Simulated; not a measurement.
# Si: one candidate of a structure search, part 2 of 3

Where does this trial cell of Si go when cell and atoms are let free?

DFT PBE, scalar-relativistic, plane waves, PAW.

## 3. Rough relaxation on the coarse mesh

input.yaml

```yaml
crystal:
  lattice:
    - [-1.79267135, 1.79267135, 4.43627518]
    - [1.79267135, -1.79267135, 4.43627518]
    - [1.79267135, 1.79267135, -4.43627518]
  atoms:
    - { symbol: Si, position: [0.37989923, 0.37989923, 0.0] }
    - { symbol: Si, position: [0.75, 0.25, 0.5] }
    - { symbol: Si, position: [0.62010077, 0.62010077, 0.0] }
basis:
  ecutwfc: 420
kpoints:
  mp_grid: { grid: [6, 6, 6] }
hamiltonian:
  xc: pbe
scf:
  occupations: { method: gaussian, width: 0.1 }
  lower_state_search: "off"
output:
  forces: true
  stress: true
  eigenvalues: true
relax:
  adjacent_minimum: "off"
  f_tol: 0.04
  max_steps: 70
  cell: { stress_tol: 0.4 }
```

Launch:

```bash
> dft run input.yaml --threads 1 --pin off --max-ram 2560MiB --backend cpu --events-out ev --progress --plain --runs-dir out
```

Output:

```text
Warning: RAYON_NUM_THREADS=1 ignored (pool sized by the plan → 1); use --threads N
basis.fft_grid_basis auto: the FFT boxes are laid along the combinations [[1, 0, 1], [0, 1, 1], [0, 0, 1]] of the cell's own vectors, 3.585, 3.585 and 5.110 Å long. The dense box has 24×24×36 points. Along the cell's own vectors, as sized, it would have 36×36×36, 2.25 times as many. Of the 8 symmetry operations that the crystal satisfies within crystal.symmetry.tolerance (time reversal apart; of a slab, those that keep its plane) the dense box along the cell's own vectors carries 8, and the one as laid loses 6 of those. basis.fft_grid_basis: typed keeps the cell's own vectors: state it where this run's energies or levels are differenced outside the engine with another run's, or held beside a run that keeps those vectors.
Engine: dft, aarch64-unknown-linux-gnu
Pseudopotentials: kind: paw
Pseudopotential: Si, paw, valence charge 4, recommended cutoff 420 eV (normal), Si.paw
Functional definition: PBE
  parameter kappa = 0.804
  parameter beta = 0.06672455060314922
  exchange = pbe_x(kappa = kappa, mu = beta*pi^2/3)
  correlation = pbe_c(beta = beta)
Crystal: 3 atoms, lattice volume = 57.027 Å³
Basis set: ecut = 420 eV, 1079 PW (Γ), FFT grids on a1+a3, a2+a3, a3, exchange–correlation on 48×48×72 points (8 copies of the dense FFT grid, shifted against one another)
Bands: 10, of which v1, the nominal top of the filled ones, is band 6 counted from 1 (5 counted from 0)
Symmetry: 8 space group operations
Space group: I-4m2 (ITA 119), of the structure as read, at distance tolerance 3.8e-5 Å
k-points: 30 of 216 (time reversal used)
Non-local potential: Si, projectors of the file, l = 0: 2, l = 1: 2, l = 2: 2
PAW form: soft (Blöchl's): semilocal exchange-correlation on the pseudo side does not see the compensation charge
PAW one-centre angular grid: Si, 110 points (default); XC on 64 Gauss nodes
Initial density: superposition of atomic densities (neutral atoms: chi_scale 0, normalization atom), corrected by the library's trained network
Initial wavefunctions: pseudopotential atomic-orbital guess
Functional: x = pbe(κ = 0.804, μ = 0.2195149727645171), c = pbe(β = 0.06672455060314922)
SCF iter   1: F=—  HF=-1904.566568 eV  |F-HF|=—  |Δ(HF+E_count)|=         —  Δρ=2.45e-3  dr2=5.67e-3  ethr=1.77e-3  ⟨swp⟩=6.0  Hψ=2423  notcnv=0
preconditioner: auto → Kerker (q_TF=auto, 2.104 Å⁻¹)  [metal: Δε(μ)=0.087 eV  Ē_g=8.592 eV  σ=0.100 eV  W_gap=0.44  n_scr=10 (ndim 8)  ℏωp=17.0 eV  f_vac=0.000  D(μ)=2.51/eV (n_scr^D=22)]
SCF iter   2: F=—  HF=-1904.566540 eV  |F-HF|=—  |Δ(HF+E_count)|=   2.84e-5  Δρ=1.51e-3  dr2=2.03e-3  ethr=4.72e-5  ⟨swp⟩=1.1  Hψ=557  notcnv=0
SCF iter   3: F=—  HF=-1904.566457 eV  |F-HF|=—  |Δ(HF+E_count)|=   8.28e-5  Δρ=2.50e-4  dr2=4.58e-5  ethr=1.69e-5  ⟨swp⟩=2.8  Hψ=466  notcnv=0
SCF iter   4: F=—  HF=-1904.566504 eV  |F-HF|=—  |Δ(HF+E_count)|=   4.68e-5  Δρ=8.46e-5  dr2=4.44e-6  ethr=3.82e-7  ⟨swp⟩=2.1  Hψ=452  notcnv=0
SCF iter   5: F=—  HF=-1904.566508 eV  |F-HF|=—  |Δ(HF+E_count)|=   4.45e-6  Δρ=1.53e-5  dr2=1.73e-7  ethr=3.70e-8  ⟨swp⟩=2.6  Hψ=454  notcnv=0
SCF iter   6: F=-1904.566509 eV  HF=-1904.566509 eV  |F-HF|=1.33e-8  |Δ(HF+E_count)|=   3.35e-7  Δρ=3.39e-6  dr2=1.47e-8  ethr=8.33e-10  ⟨swp⟩=6.7  Hψ=1646  notcnv=0
SCF 1 converged in 6 iterations: F = -1904.566509 eV  dr2 = 1.47e-8
relax step   1: F+E_penalty+E_count = -1904.56650875 eV  Δ(F+E_penalty+E_count) = +0.000e0 eV  max|allowed force component| = 1.145e0 eV/Å  Δτ_max = 0.0000 Å  P = +27.102 GPa  Ω = 57.027 Å³  (6 SCF iters, dr2 threshold 1.00e-7 eV, accepted)
Crystal: 3 atoms, lattice volume = 61.710 Å³
Basis set: ecut = 420 eV, 1195 PW (Γ), FFT grids on a1+a3, a2+a3, a3, exchange–correlation on 48×48×72 points (8 copies of the dense FFT grid, shifted against one another)
Initial density: handed on by an earlier stage of this run
Initial wavefunctions: those handed on with the density
iter 1 solved again at ethr=4.16e-4 eV; its pass at ethr=3.10e-3 eV (dr2=4.99e-2 eV) is discarded
SCF iter   1: F=—  HF=-1905.373948 eV  |F-HF|=—  |Δ(HF+E_count)|=         —  Δρ=7.01e-3  dr2=4.91e-2  ethr=4.16e-4  ⟨swp⟩=1.0  Hψ=2778  notcnv=0
preconditioner: auto → none  [insulator: Δε(μ)=0.104 eV  Ē_g=8.267 eV  σ=0.100 eV  W_gap=0.54  n_scr=10 (ndim 8)  ℏωp=16.4 eV  f_vac=0.000  D(μ)=1.39/eV (n_scr^D=10)  ε∞_Penn≈4.9]
SCF iter   2: F=—  HF=-1905.357165 eV  |F-HF|=—  |Δ(HF+E_count)|=   1.68e-2  Δρ=2.31e-3  dr2=4.68e-3  ethr=4.09e-4  ⟨swp⟩=2.5  Hψ=506  notcnv=0
SCF iter   3: F=—  HF=-1905.355926 eV  |F-HF|=—  |Δ(HF+E_count)|=   1.24e-3  Δρ=9.11e-4  dr2=9.41e-4  ethr=3.90e-5  ⟨swp⟩=2.2  Hψ=450  notcnv=0
SCF iter   4: F=—  HF=-1905.355685 eV  |F-HF|=—  |Δ(HF+E_count)|=   2.41e-4  Δρ=2.95e-4  dr2=3.96e-5  ethr=7.84e-6  ⟨swp⟩=2.4  Hψ=450  notcnv=0
SCF iter   5: F=—  HF=-1905.355748 eV  |F-HF|=—  |Δ(HF+E_count)|=   6.26e-5  Δρ=3.24e-5  dr2=6.58e-7  ethr=3.30e-7  ⟨swp⟩=2.5  Hψ=464  notcnv=0
SCF iter   6: F=-1905.355748 eV  HF=-1905.355748 eV  |F-HF|=2.86e-8  |Δ(HF+E_count)|=   4.38e-7  Δρ=7.38e-6  dr2=2.64e-8  ethr=2.50e-9  ⟨swp⟩=6.7  Hψ=1672  notcnv=0
SCF 2 converged in 6 iterations: F = -1905.355748 eV  dr2 = 2.64e-8
relax step   2: F+E_penalty+E_count = -1905.35574840 eV  Δ(F+E_penalty+E_count) = -7.892e-1 eV  max|allowed force component| = 3.563e-1 eV/Å  Δτ_max = 0.0297 Å  P = +13.954 GPa  Ω = 61.710 Å³  energy of the carried Pulay correction = -6.940e-4 eV  (6 SCF iters, dr2 threshold 3.00e-7 eV, accepted)
Crystal: 3 atoms, lattice volume = 65.378 Å³
Basis set: ecut = 420 eV, 1293 PW (Γ), FFT grids on a1+a3, a2+a3, a3, exchange–correlation on 48×48×72 points (8 copies of the dense FFT grid, shifted against one another)
iter 1 solved again at ethr=2.27e-4 eV; its pass at ethr=3.10e-3 eV (dr2=2.72e-2 eV) is discarded
SCF iter   1: F=—  HF=-1905.724647 eV  |F-HF|=—  |Δ(HF+E_count)|=         —  Δρ=5.37e-3  dr2=2.71e-2  ethr=2.27e-4  ⟨swp⟩=1.0  Hψ=2744  notcnv=0
preconditioner: auto → none  [insulator: Δε(μ)=0.213 eV  Ē_g=8.041 eV  σ=0.100 eV  W_gap=0.51  n_scr=10 (ndim 8)  ℏωp=15.9 eV  f_vac=0.000  D(μ)=1.52/eV (n_scr^D=10)  ε∞_Penn≈4.9]
SCF iter   2: F=—  HF=-1905.715350 eV  |F-HF|=—  |Δ(HF+E_count)|=   9.30e-3  Δρ=1.85e-3  dr2=2.71e-3  ethr=2.26e-4  ⟨swp⟩=2.1  Hψ=468  notcnv=0
SCF iter   3: F=—  HF=-1905.714749 eV  |F-HF|=—  |Δ(HF+E_count)|=   6.01e-4  Δρ=6.90e-4  dr2=7.42e-4  ethr=2.26e-5  ⟨swp⟩=2.3  Hψ=446  notcnv=0
SCF iter   4: F=—  HF=-1905.714558 eV  |F-HF|=—  |Δ(HF+E_count)|=   1.91e-4  Δρ=2.41e-4  dr2=2.91e-5  ethr=6.18e-6  ⟨swp⟩=2.1  Hψ=417  notcnv=0
SCF iter   5: F=—  HF=-1905.714614 eV  |F-HF|=—  |Δ(HF+E_count)|=   5.60e-5  Δρ=3.14e-5  dr2=5.51e-7  ethr=2.43e-7  ⟨swp⟩=2.5  Hψ=483  notcnv=0
SCF iter   6: F=-1905.714615 eV  HF=-1905.714615 eV  |F-HF|=1.80e-8  |Δ(HF+E_count)|=   3.39e-7  Δρ=5.48e-6  dr2=1.52e-8  ethr=2.50e-9  ⟨swp⟩=6.2  Hψ=1674  notcnv=0
SCF 3 converged in 6 iterations: F = -1905.714615 eV  dr2 = 1.52e-8
relax step   3: F+E_penalty+E_count = -1905.71461468 eV  Δ(F+E_penalty+E_count) = -3.589e-1 eV  max|allowed force component| = 6.030e-2 eV/Å  Δτ_max = 0.0244 Å  P = +5.771 GPa  Ω = 65.378 Å³  energy of the carried Pulay correction = -1.201e-3 eV  (6 SCF iters, dr2 threshold 3.00e-7 eV, accepted)
Crystal: 3 atoms, lattice volume = 67.703 Å³
Basis set: ecut = 420 eV, 1325 PW (Γ), FFT grids on a1+a3, a2+a3, a3, exchange–correlation on 48×48×72 points (8 copies of the dense FFT grid, shifted against one another)
iter 1 solved again at ethr=1.13e-4 eV; its pass at ethr=3.10e-3 eV (dr2=1.35e-2 eV) is discarded
SCF iter   1: F=—  HF=-1905.818106 eV  |F-HF|=—  |Δ(HF+E_count)|=         —  Δρ=3.92e-3  dr2=1.36e-2  ethr=1.13e-4  ⟨swp⟩=1.0  Hψ=2730  notcnv=0
preconditioner: auto → Kerker (q_TF=auto, 2.045 Å⁻¹)  [metal: Δε(μ)=0.026 eV  Ē_g=7.871 eV  σ=0.100 eV  W_gap=0.15  n_scr=10 (ndim 8)  ℏωp=15.6 eV  f_vac=0.000  D(μ)=1.43/eV (n_scr^D=10)]
SCF iter   2: F=—  HF=-1905.814730 eV  |F-HF|=—  |Δ(HF+E_count)|=   3.38e-3  Δρ=2.33e-3  dr2=5.27e-3  ethr=1.13e-4  ⟨swp⟩=1.0  Hψ=300  notcnv=0
SCF iter   3: F=—  HF=-1905.812960 eV  |F-HF|=—  |Δ(HF+E_count)|=   1.77e-3  Δρ=3.45e-4  dr2=1.26e-4  ethr=4.39e-5  ⟨swp⟩=2.8  Hψ=495  notcnv=0
SCF iter   4: F=—  HF=-1905.813054 eV  |F-HF|=—  |Δ(HF+E_count)|=   9.36e-5  Δρ=8.36e-5  dr2=1.12e-5  ethr=1.05e-6  ⟨swp⟩=2.5  Hψ=486  notcnv=0
SCF iter   5: F=—  HF=-1905.813066 eV  |F-HF|=—  |Δ(HF+E_count)|=   1.16e-5  Δρ=2.89e-5  dr2=1.13e-6  ethr=9.37e-8  ⟨swp⟩=2.5  Hψ=474  notcnv=0
SCF iter   6: F=-1905.813068 eV  HF=-1905.813068 eV  |F-HF|=7.99e-8  |Δ(HF+E_count)|=   2.13e-6  Δρ=7.54e-6  dr2=8.17e-8  ethr=2.50e-9  ⟨swp⟩=6.6  Hψ=1668  notcnv=0
SCF 4 converged in 6 iterations: F = -1905.813068 eV  dr2 = 8.17e-8
relax step   4: F+E_penalty+E_count = -1905.81306787 eV  Δ(F+E_penalty+E_count) = -9.845e-2 eV  max|allowed force component| = 2.362e-1 eV/Å  Δτ_max = 0.0167 Å  P = +1.008 GPa  Ω = 67.703 Å³  energy of the carried Pulay correction = -1.506e-3 eV  (6 SCF iters, dr2 threshold 3.00e-7 eV, accepted)
Crystal: 3 atoms, lattice volume = 69.352 Å³
Basis set: ecut = 420 eV, 1341 PW (Γ), FFT grids on a1+a3, a2+a3, a3, exchange–correlation on 48×48×72 points (8 copies of the dense FFT grid, shifted against one another)
iter 1 solved again at ethr=1.69e-5 eV; its pass at ethr=3.10e-3 eV (dr2=2.03e-3 eV) is discarded
SCF iter   1: F=—  HF=-1905.816645 eV  |F-HF|=—  |Δ(HF+E_count)|=         —  Δρ=1.51e-3  dr2=2.10e-3  ethr=1.69e-5  ⟨swp⟩=2.6  Hψ=2598  notcnv=0
preconditioner: auto → Kerker (q_TF=auto, 2.037 Å⁻¹)  [metal: Δε(μ)=0.009 eV  Ē_g=7.801 eV  σ=0.100 eV  W_gap=0.05  n_scr=10 (ndim 8)  ℏωp=15.4 eV  f_vac=0.000  D(μ)=1.44/eV (n_scr^D=10)]
SCF iter   2: F=—  HF=-1905.816204 eV  |F-HF|=—  |Δ(HF+E_count)|=   4.41e-4  Δρ=9.11e-4  dr2=8.42e-4  ethr=1.69e-5  ⟨swp⟩=1.0  Hψ=300  notcnv=0
SCF iter   3: F=—  HF=-1905.815957 eV  |F-HF|=—  |Δ(HF+E_count)|=   2.48e-4  Δρ=1.40e-4  dr2=2.41e-5  ethr=7.02e-6  ⟨swp⟩=2.4  Hψ=483  notcnv=0
SCF iter   4: F=—  HF=-1905.816051 eV  |F-HF|=—  |Δ(HF+E_count)|=   9.39e-5  Δρ=3.28e-5  dr2=1.62e-6  ethr=2.01e-7  ⟨swp⟩=2.6  Hψ=473  notcnv=0
SCF iter   5: F=-1905.816053 eV  HF=-1905.816053 eV  |F-HF|=3.28e-7  |Δ(HF+E_count)|=   2.61e-6  Δρ=1.19e-5  dr2=2.03e-7  ethr=2.50e-9  ⟨swp⟩=6.8  Hψ=1756  notcnv=0
SCF 5 converged in 5 iterations: F = -1905.816053 eV  dr2 = 2.03e-7
relax step   5: F+E_penalty+E_count = -1905.81605349 eV  Δ(F+E_penalty+E_count) = -2.986e-3 eV  max|allowed force component| = 1.597e-2 eV/Å  Δτ_max = 0.0114 Å  P = -0.447 GPa  Ω = 69.352 Å³  energy of the carried Pulay correction = -1.717e-3 eV  (5 SCF iters, dr2 threshold 3.00e-7 eV, accepted)
Crystal: 3 atoms, lattice volume = 68.699 Å³
Basis set: ecut = 420 eV, 1333 PW (Γ), FFT grids on a1+a3, a2+a3, a3, exchange–correlation on 48×48×72 points (8 copies of the dense FFT grid, shifted against one another)
iter 1 solved again at ethr=3.47e-6 eV; its pass at ethr=3.10e-3 eV (dr2=4.17e-4 eV) is discarded
SCF iter   1: F=—  HF=-1905.817999 eV  |F-HF|=—  |Δ(HF+E_count)|=         —  Δρ=6.14e-4  dr2=4.48e-4  ethr=3.47e-6  ⟨swp⟩=2.4  Hψ=2494  notcnv=0
preconditioner: auto → Kerker (q_TF=auto, 2.040 Å⁻¹)  [metal: Δε(μ)=0.019 eV  Ē_g=7.835 eV  σ=0.100 eV  W_gap=0.11  n_scr=10 (ndim 8)  ℏωp=15.5 eV  f_vac=0.000  D(μ)=1.39/eV (n_scr^D=10)]
SCF iter   2: F=—  HF=-1905.817924 eV  |F-HF|=—  |Δ(HF+E_count)|=   7.45e-5  Δρ=3.65e-4  dr2=1.54e-4  ethr=3.47e-6  ⟨swp⟩=1.0  Hψ=303  notcnv=0
SCF iter   3: F=—  HF=-1905.817955 eV  |F-HF|=—  |Δ(HF+E_count)|=   3.07e-5  Δρ=5.03e-5  dr2=3.57e-6  ethr=1.28e-6  ⟨swp⟩=2.5  Hψ=438  notcnv=0
SCF iter   4: F=—  HF=-1905.817956 eV  |F-HF|=—  |Δ(HF+E_count)|=   1.05e-6  Δρ=1.98e-5  dr2=5.52e-7  ethr=2.98e-8  ⟨swp⟩=2.3  Hψ=481  notcnv=0
SCF iter   5: F=-1905.817956 eV  HF=-1905.817956 eV  |F-HF|=4.83e-8  |Δ(HF+E_count)|=   4.99e-7  Δρ=5.18e-6  dr2=3.65e-8  ethr=2.50e-9  ⟨swp⟩=5.5  Hψ=1582  notcnv=0
SCF 6 converged in 5 iterations: F = -1905.817956 eV  dr2 = 3.65e-8
relax step   6: F+E_penalty+E_count = -1905.81795643 eV  Δ(F+E_penalty+E_count) = -1.903e-3 eV  max|allowed force component| = 2.396e-2 eV/Å  Δτ_max = 0.0039 Å  P = -0.044 GPa  Ω = 68.699 Å³  energy of the carried Pulay correction = -1.634e-3 eV  (5 SCF iters, dr2 threshold 3.00e-7 eV, accepted)
Basis set: ecut = 420 eV, 1333 PW (Γ), FFT grids on a1+a3, a2+a3, a3, exchange–correlation on 50×50×80 points (8 copies of the dense FFT grid, shifted against one another)
Initial wavefunctions: pseudopotential atomic-orbital guess (no wavefunctions were taken with the density)
iter 1 solved again at ethr=2.35e-7 eV; its pass at ethr=3.10e-3 eV (dr2=2.82e-5 eV) is discarded
SCF iter   1: F=—  HF=-1905.825905 eV  |F-HF|=—  |Δ(HF+E_count)|=         —  Δρ=2.84e-4  dr2=5.63e-6  ethr=2.35e-7  ⟨swp⟩=3.0  Hψ=3278  notcnv=0
preconditioner: auto → Kerker (q_TF=auto, 2.040 Å⁻¹)  [metal: Δε(μ)=0.020 eV  Ē_g=7.832 eV  σ=0.100 eV  W_gap=0.11  n_scr=10 (ndim 8)  ℏωp=15.5 eV  f_vac=0.000  D(μ)=1.39/eV (n_scr^D=10)]
SCF iter   2: F=—  HF=-1905.825950 eV  |F-HF|=—  |Δ(HF+E_count)|=   4.49e-5  Δρ=1.52e-4  dr2=1.68e-6  ethr=4.69e-8  ⟨swp⟩=2.9  Hψ=520  notcnv=0
SCF iter   3: F=—  HF=-1905.825970 eV  |F-HF|=—  |Δ(HF+E_count)|=   1.98e-5  Δρ=4.03e-6  dr2=1.58e-8  ethr=1.40e-8  ⟨swp⟩=2.0  Hψ=478  notcnv=0
SCF iter   4: F=—  HF=-1905.825970 eV  |F-HF|=—  |Δ(HF+E_count)|=   1.06e-8  Δρ=1.26e-6  dr2=3.10e-9  ethr=1.60e-11  ⟨swp⟩=6.1  Hψ=1426  notcnv=0
SCF iter   5: F=-1905.825970 eV  HF=-1905.825970 eV  |F-HF|=3.40e-10  |Δ(HF+E_count)|=   2.58e-9  Δρ=4.92e-7  dr2=3.53e-10  ethr=1.60e-11  ⟨swp⟩=4.1  Hψ=966  notcnv=0
SCF 7 converged in 5 iterations: F = -1905.825970 eV  dr2 = 3.53e-10
relax step   7: F+E_penalty+E_count = -1905.82596953 eV  Δ(F+E_penalty+E_count) = -8.013e-3 eV  max|allowed force component| = 2.801e-2 eV/Å  Δτ_max = 0.0000 Å  P = +0.085 GPa  Ω = 68.699 Å³  stress off target by 2.89e-1 GPa  SCF on the basis re-selected at this cell (its energy is not comparable with the rows above)  (5 SCF iters)
basis re-selected at this cell: Δ(F+E_penalty+E_count) = -8.013e-3 eV, ΔP = +0.129 GPa vs the last step (what re-selecting the basis moved, of the pressure what is left beyond the Pulay correction that the steps carried, after the strain that the cell walked since its last selection, with what the two solves' SCF thresholds leave and, on support functions, any second-order correction that the steps lacked; it is no measure of the basis error at this ecutwfc). The dense FFT grid was sized anew with the basis: this SCF ran on 25×25×40 points, the steps before it on 24×24×36, so part of this shift can come from that change (see relax.cell in the input reference). This SCF's stress stands 2.89e-1 GPa from its target on what of the cell is left free (relax.cell.stress_tol is 4.00e-1 GPa) and its largest allowed force component is 2.80e-2 eV/Å (relax.f_tol is 4.00e-2 eV/Å): within both
SCF converged after 5 iterations
Free energy (F): -1905.825970 eV
Harris-Foulkes:  -1905.825970 eV  (|F-HF|=3.40e-10)
Internal energy: -1905.819017 eV  (E = F + TS)
E sigma→0 (E₀):  -1905.822493 eV
Entropy (-TS):   -0.006953 eV (-2.318 meV/atom)
Fermi energy:    4.711053 eV
--- Per-component energies (eV) ---
  E_band       = -0.649382
  E_kinetic    = 118.117677
  E_local      = -115.879370  (includes V_loc(G=0)·N_el)
  E_nonlocal   = 77.903898
  E_hartree    = 32.085597
  E_xc         = -163.870444
  E_vxc        = -137.914156  (∫ρ·V_xc dr)
  E_paw        = -1537.949172  (= ΣΔE_a)
  E_vpaw       = -7.048549  (= ΣTr[D̂ρ^β])
  E_aug_tail   = 0.000018  (compensation charges beyond the density's cutoff)
  E_ewald      = -316.227220
  E_smearing   = -0.006953  (= −TS)
  E_closure    = 0.000000  (closes the sum)
  Σ components = -1905.825970   (vs F -1905.825970, Δ=0.00e0)
--- Forces (eV/Å), atoms counted from 1 ---
  atom   1  Si     0.00000000     0.00000000    -0.02801159
  atom   2  Si    -0.00000000     0.00000000     0.00000000
  atom   3  Si    -0.00000000    -0.00000000     0.02801159
  max |Σ_I F_I| component: 5.55e-17 eV/Å
--- Stress (GPa, compression-positive) ---
       -0.017758       0.000000      -0.000000
        0.000000      -0.017758       0.000000
       -0.000000       0.000000       0.289244
  P = ⅓ Tr σ = 0.0846 GPa (0.846 kbar)
--- Band table (eV; the first three rows and the last of 30) ---
  k-point 0: bands = ["-6.7193", "-1.7374", "-1.1166", "3.5075", "3.5075", "5.9103", "5.9103", "6.8283", "7.5543", "8.9167"]
  k-point 1: bands = ["-6.2483", "-1.5478", "-1.0332", "2.2659", "2.3493", "4.6917", "4.7244", "8.9603", "9.6823", "10.4305"]
  k-point 2: bands = ["-4.9319", "-1.5215", "-1.3942", "1.4046", "1.4831", "3.4282", "4.0287", "7.3655", "8.5114", "9.3768"]
  k-point 29: bands = ["-5.9791", "-4.6076", "3.0987", "3.0987", "3.1326", "5.7264", "6.5785", "7.5898", "7.8277", "7.8277"]
--- Relaxed structure (6 steps of the walk, 6 accepted, 1 SCFs on fresh bases) ---
  F+E_penalty+E_count = -1905.82596953 eV   max|allowed force component| = 2.801e-2 eV/Å   (the final SCF, on the basis selected at the relaxed cell)
  cell:  # Å, volume = 68.6988 Å³
    - [-1.8378633552808339, 1.8378633552808339, 5.084672500668508]
    - [1.8378633552808339, -1.8378633552808339, 5.084672500668508]
    - [1.8378633552808339, 1.8378633552808339, -5.084672500668508]
  atoms:
    - { symbol: Si, position: [0.3870285837993996, 0.3870285837993996, 7.516568956721693e-35] }
    - { symbol: Si, position: [0.7499999999999999, 0.24999999999999997, 0.49999999999999994] }
    - { symbol: Si, position: [0.6129714162006004, 0.6129714162006004, 4.769872563905333e-33] }
```

Wall time 12 s (1 thread of Arm Neoverse V2, shared host); peak memory 0.32 GiB.

Step by step:

| step | energy from step 1 (eV/cell) | largest force component (eV/Å) | pressure (GPa) | volume (Å³) |
| --- | --- | --- | --- | --- |
| 1 | 0.0000 | 1.1450 | 27.10 | 57.03 |
| 2 | -0.7892 | 0.3563 | 13.95 | 61.71 |
| 3 | -1.1481 | 0.0603 | 5.77 | 65.38 |
| 4 | -1.2466 | 0.2362 | 1.01 | 67.70 |
| 5 | -1.2495 | 0.0160 | -0.45 | 69.35 |
| 6 | -1.2514 | 0.0240 | -0.04 | 68.70 |
| 7 | -1.2595 | 0.0280 | 0.08 | 68.70 |

Step 1 is the start. Step 7 repeats the geometry before it on a plane-wave basis chosen anew for that cell, so its energy need not be comparable with the rows above.

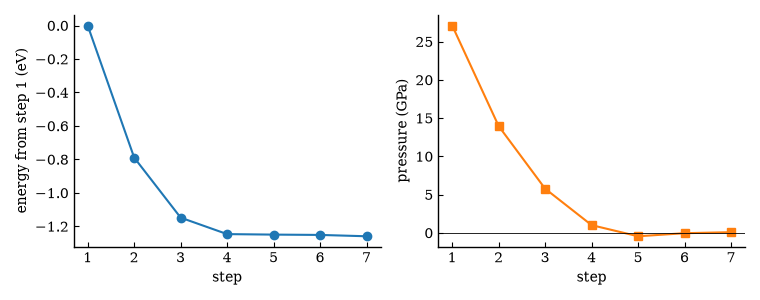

Energy and pressure along the relaxation.

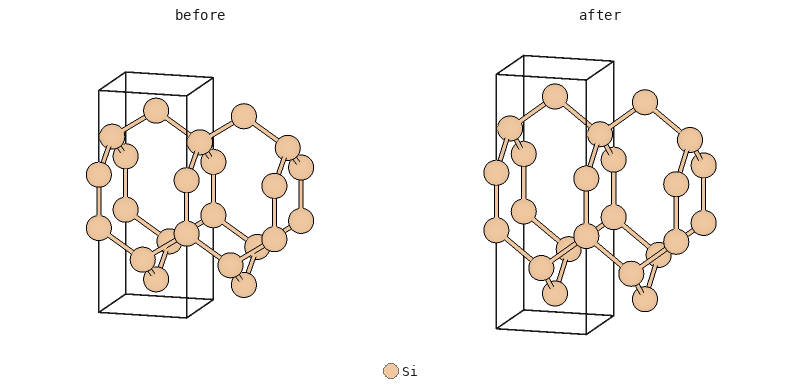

Before and after, at one scale.

Lengths and angles in the start's conventional setting:

|  | before | after | change |
| --- | --- | --- | --- |
| a (Å) | 3.585 | 3.676 | +2.5 % |
| b (Å) | 3.585 | 3.676 | +2.5 % |
| c (Å) | 8.873 | 10.169 | +14.6 % |
| volume (Å³/atom) | 19.01 | 22.90 | +20.5 % |
| shortest distance (Å) | 2.131 | 2.298 | +7.8 % |
| space group (0.01 Å) | I-4m2 | I-4m2 | same |

Forces and stress were held to the start's 8 operations: a distortion of lower symmetry was not tested.

(Continued in part 3 of 3.)
